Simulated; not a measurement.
H$_{4}$NPSi

Input

```
crystal:
  periodic: [false, false, false]
  atoms:
    - { symbol: "N", position_ang: [-0.6575, -0.6903, 0.1593] }
    - { symbol: Si, position_ang: [-0.5761, 0.967, 0.0552] }
    - { symbol: P, position_ang: [0.6832, -1.2214, 0.6563] }
    - { symbol: H, position_ang: [-0.975, -1.0664, -0.71] }
    - { symbol: H, position_ang: [0.3476, 1.379, -1.0462] }
    - { symbol: H, position_ang: [-0.282, 1.6569, 1.3418] }
    - { symbol: H, position_ang: [1.521, -1.0928, -0.5019] }
magnetization:
  spin_polarized: true
basis:
  gaussian: { orbitals: def2-SVP }
hamiltonian:
  xc: r2scan
  dispersion: d4
relax:
  f_tol: 0.02
  max_steps: 50
output:
  orbitals: {}
```

Run with:

```sh
dft run input.yaml --threads 2 --pin off --max-ram 3072MiB --backend cpu --events-out ev --progress --plain --runs-dir out
```

The fields are those of the relaxed geometry.

All numbers below come from an electronic-structure code, UKS r2SCAN-D4/def2-SVP.

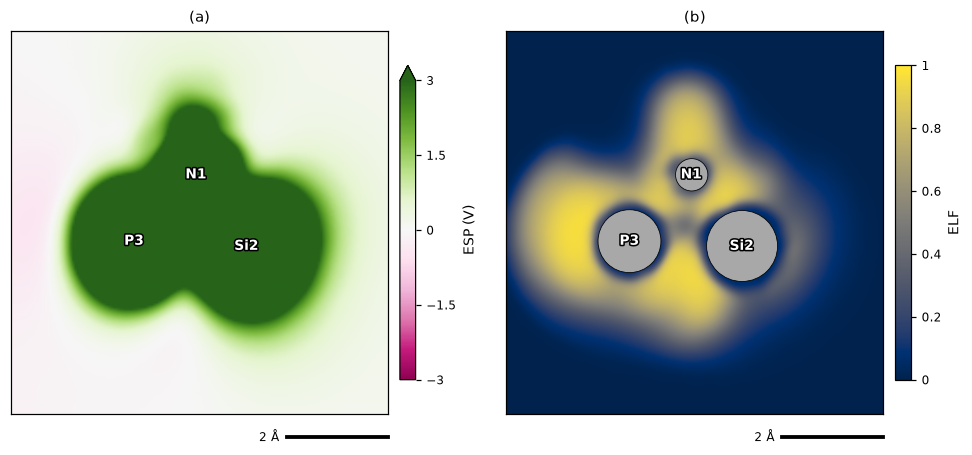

Figure 1. (a) electrostatic potential; (b) ELF on the plane of atoms N1, Si2 and P3. Grey discs cover the atomic cores in the ELF map.

Describe what can be read from this map.

Answer. The section cuts through N, Si and P sites. Si–N (1.72 Å): the ELF peaks at about 0.85 between the atoms (a polar covalent bond). P–N (1.79 Å): the ELF peaks at about 0.85 between the atoms (a shared but strongly polarised pair). Si–P (2.22 Å): the ELF peaks at about 0.75 between the atoms (a covalent bond). The ELF also peaks beside P3, away from the bonds: lone-pair regions. In this plane, outside the dense part of the molecule, the potential is most negative (−0.5 V) near P3.

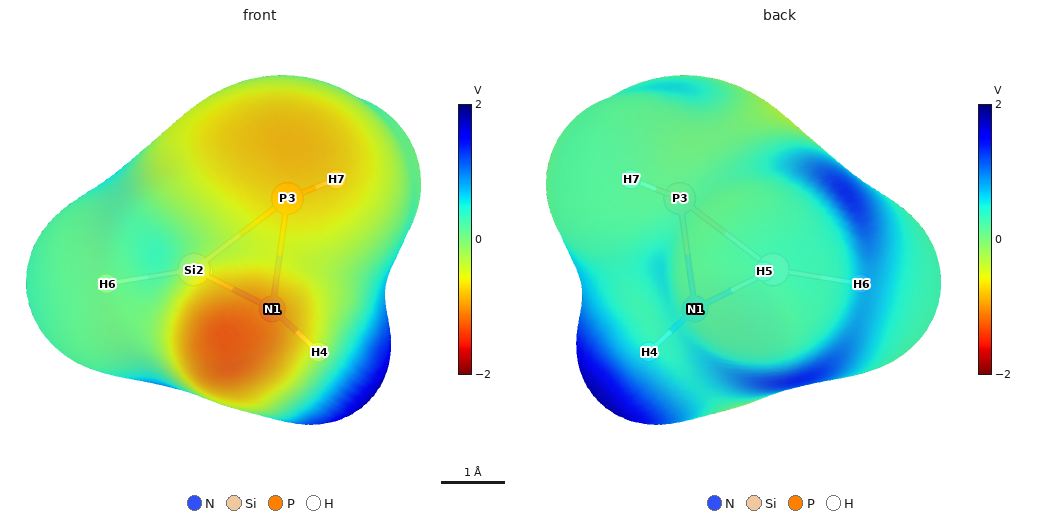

Figure 2. The electrostatic potential painted on the density surface at 0.002 e/bohr³, seen from the front and from behind; red is negative and blue positive.

Describe the electrostatic potential map.

Answer. The most negative region (about −1.3 V) lies over N1, the most positive (about +1.8 V) over H4. N1 is a likely acceptor of a hydrogen bond.

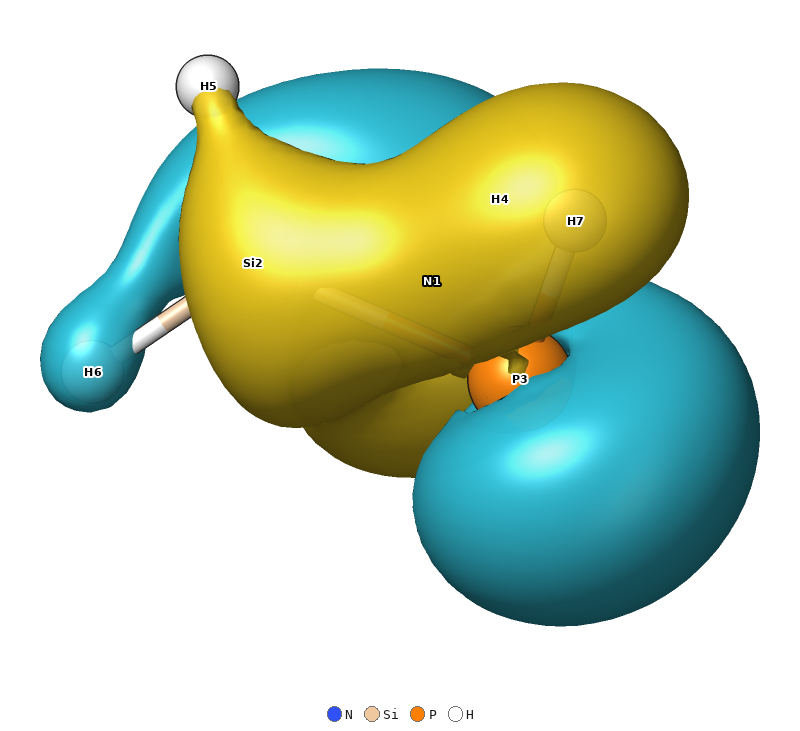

Figure 3. The HOMO at ±0.08 Å⁻³ᐟ² (yellow and cyan are the two phases), seen from one side.

What is the character of this orbital?

Answer. By Hirshfeld shares it lies mainly on P3 (about 40 %), N1 (about 35 %), Si2 (about 15 %) and H7 (about 10 %); π-antibonding (π*) across P3–N1. Its energy is −5.69 eV.

Timing: the r2SCAN-D4/def2-SVP relaxation behind this (7 atoms in its input) took 1.8 min (wall time) on 2 threads of Arm Neoverse N1, with a peak memory of 0.2 GiB. The host was shared, and the program was a development build.
